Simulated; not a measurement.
## Electronic structure of CF2O in real space

| atom | x (Å) | y (Å) | z (Å) |
| --- | --- | --- | --- |
| O | -1.2427 | -0.1574 | 0.1539 |
| C | -0.0918 | -0.0116 | 0.0114 |
| F | 0.8455 | -0.8266 | 0.4246 |
| F | 0.4890 | 0.9956 | -0.5899 |

Geometry: PBE0-D4/def2-TZVP.

Computed with RKS PBE0-D4/def2-TZVPP.

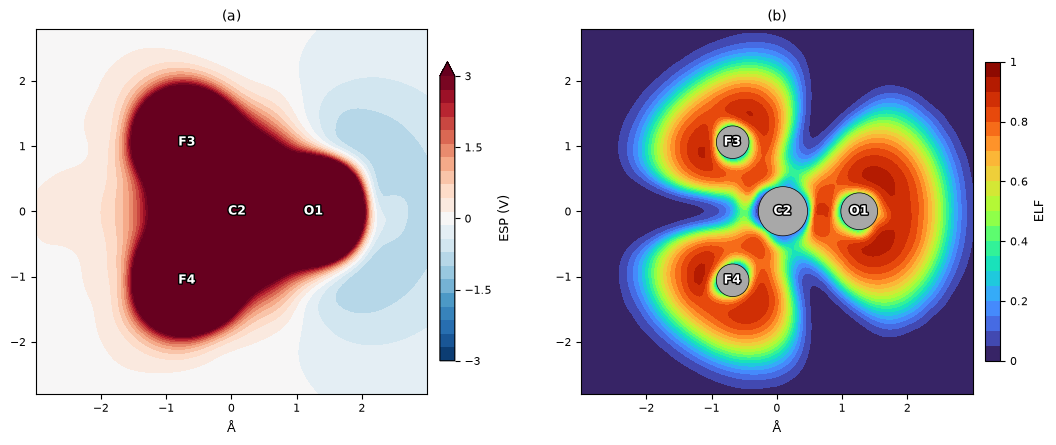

Figure 1. (a) electrostatic potential; (b) electron localisation function on the molecular plane. Grey discs cover the atomic cores in the ELF map.

Interpret the plot.

Atoms in the plane: O, C and F.
C–O (1.17 Å): the ELF peaks at about 0.85 between the atoms: a multiple bond.
C–F (1.31 Å): the ELF peaks at about 0.85 between the atoms, as expected for a shared but strongly polarised pair.
The ELF also peaks beside F4, O1 and F3, away from the bonds: lone-pair regions.
In this plane, outside the dense part of the molecule, the potential is most negative (−1.0 V) near O1.

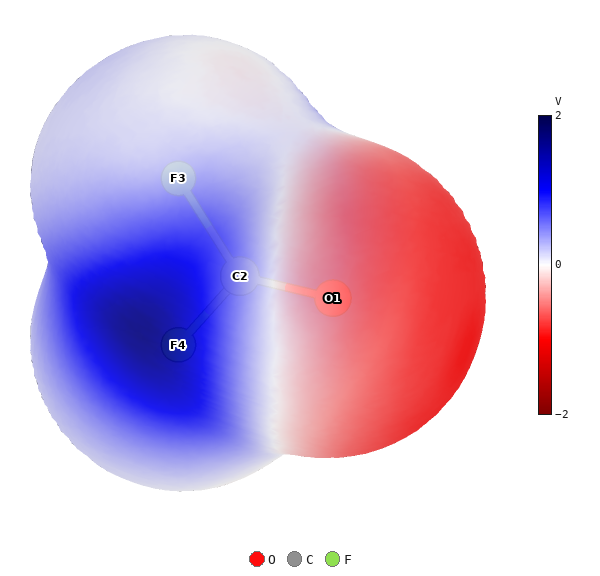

Figure 2. The electrostatic potential painted on the density surface at 0.001 e/bohr³, seen at a tilt; the colour scale runs from red (negative) to blue (positive).

Where is the surface potential most negative and most positive?

The most negative region (about −0.9 V) lies over O1, the most positive (about +1.7 V) over the π face of C2.

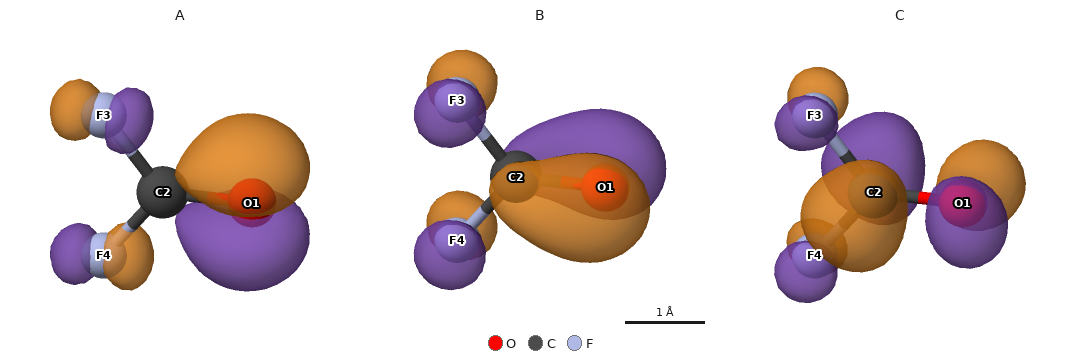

Figure 3. Three frontier orbitals at ±0.2 Å⁻³ᐟ² (orange and purple are the two phases), in no order.

Order the three orbitals by energy and name them.

B is the HOMO−1 (−11.56 eV). By Hirshfeld shares it lies mainly on O1 (about 55 %), C2 (about 15 %), F3 (about 15 %) and F4 (about 15 %); it changes sign across the molecular plane (π type); π-antibonding (a node) across C2–F3 and C2–F4. A is the HOMO (−10.36 eV). It lies mainly on O1 (about 70 %), C2 (about 10 %), F3 (about 10 %) and F4 (about 10 %); it is symmetric in the molecular plane (an in-plane orbital: σ, lone-pair or in-plane π type); largely a lone pair of O1. C is the LUMO (−0.38 eV). By Hirshfeld shares it lies mainly on C2 (about 50 %), O1 (about 30 %), F3 (about 10 %) and F4 (about 10 %); it changes sign across the molecular plane (π type); π-antibonding (a node) across O1–C2.

What is the HOMO–LUMO gap?

9.98 eV between the orbital energies.

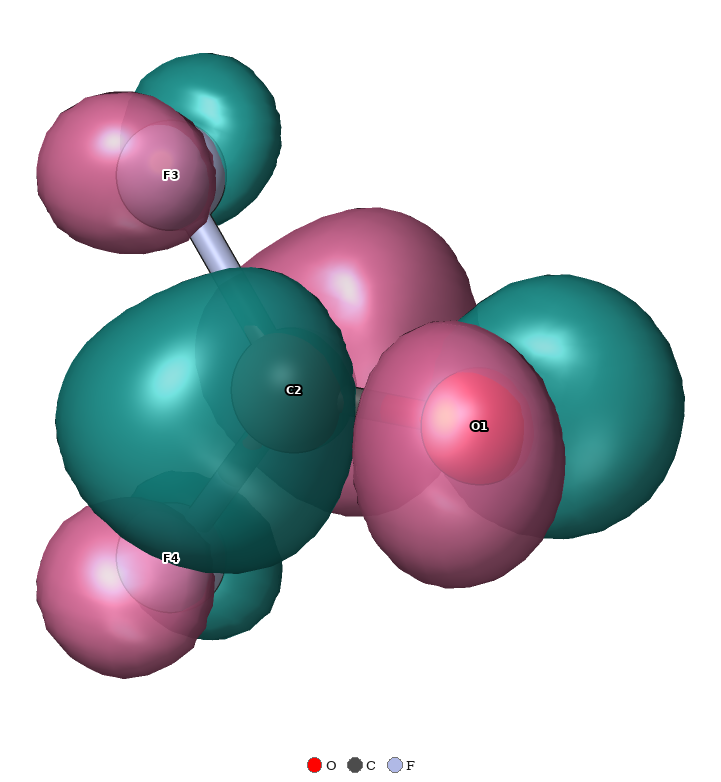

Figure 4. One frontier orbital at ±0.15 Å⁻³ᐟ² (teal and pink are the two phases), seen at a tilt.

Which orbital is it: HOMO or LUMO?

The LUMO, at −0.38 eV. By Hirshfeld shares it lies mainly on C2 (about 50 %), O1 (about 30 %), F3 (about 10 %) and F4 (about 10 %); it changes sign across the molecular plane (π type); π-antibonding (a node) across O1–C2.

Timing: a run of the PBE0-D4/def2-TZVPP single point behind this (4 atoms in its input) took 0.5 s (wall time) on 4 threads of Intel Xeon Platinum 8488C. Launch command: `dft run in.yaml --threads 4 --pin off --events-out ev --progress --plain --max-ram 10444MiB`. The host was shared, so the time is rough. The program was a development build.
